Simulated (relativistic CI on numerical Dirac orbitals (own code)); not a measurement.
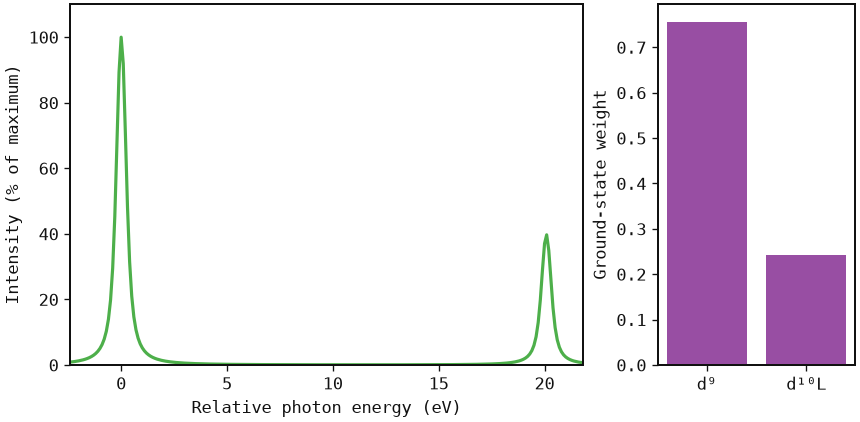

L₂,₃ X-ray absorption of nominal Cu²⁺ (d⁹) with Δ = 2.2, U_dd = 7.5, U_pd = 7.7, 10Dq = 1 (ligand 0.3), V(eg) = 2.2, V(t2g) = −1.12 eV, final-state hopping scaled by 0.9. Charge-transfer multiplet model of a cubic metal–ligand cluster, up to 1 ligand hole (L), atomic integrals computed for Dirac–Coulomb–Breit ions and scaled by 0.9, 300 K, Voigt broadening (Lorentzian 0.4 eV, Gaussian 0.3 eV). Energies are counted from the highest peak in the lower part of the range.

What does the figure show?

The main maxima lie at 0.0 eV (100) and 20.1 eV (40), heights in % of the largest. The features below about 12 eV belong to the L₃ edge, those above mostly to the L₂ edge. The ground state is 76 % d⁹ and 24 % d¹⁰L, with 9.24 d electrons and S = 0.50.
